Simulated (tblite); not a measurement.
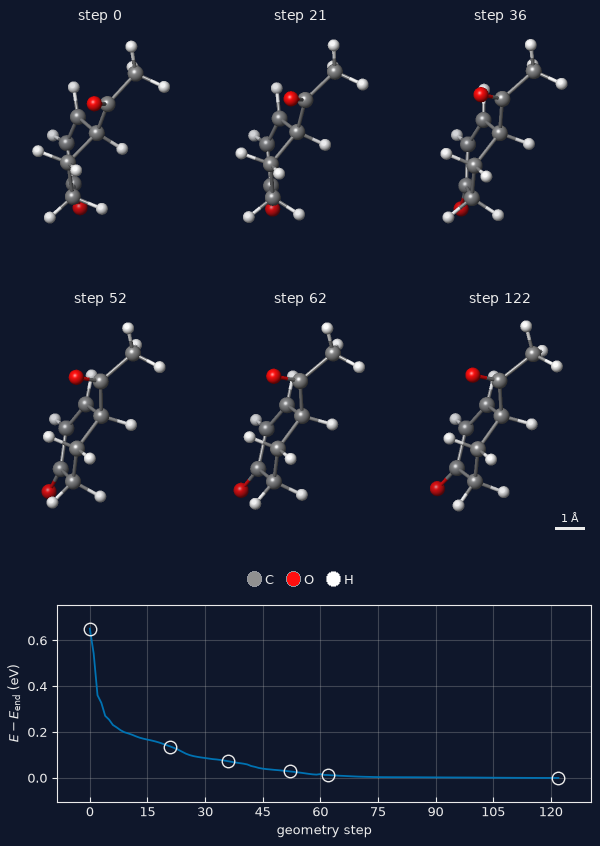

Frames of a relaxation of C8H10O2, marked on the history of the run. The picture is a ball-and-stick view, seen from a free direction.

The calculation used GFN2-xTB geometry optimisation, gas phase (tblite). 

Describe the path.

The energy falls by 0.651 eV in 122 geometry steps. An O atom moves most after the best rigid fit: 1.52 Å. Largest moves by element: O 1.52 Å, H 0.80 Å, C 0.59 Å. Among the contacts that change: C–C 1.473 → 1.530 Å, C–O 1.266 → 1.210 Å, C–O 1.240 → 1.201 Å, C–H 1.117 → 1.095 Å. Bond angles that change, for instance: C–C–H 125.5° → 116.7°, C–C–C 114.6° → 123.3°, C–C–C 103.3° → 110.6°. Among other motions, torsion angles change about C–C by about 35°, C–C by about 35°, C–C by about 35°. From step 0 to 21: an O atom moves most (0.27 Å), energy −0.514 eV. From step 21 to 36: an O atom moves most (0.44 Å), energy −0.064 eV. From step 36 to 52: an O atom moves most (0.43 Å), energy −0.044 eV. From step 52 to 62: an O atom moves most (0.30 Å), energy −0.016 eV. From step 62 to 122: an H atom moves most (0.27 Å), energy −0.013 eV.

Cost: the GFN2-xTB geometry optimisation behind this (20 atoms in its input) needed 0.9 s of wall time on one thread of Arm Neoverse V1, with a peak memory of 0.24 GiB. The host was shared, so the time is rough.
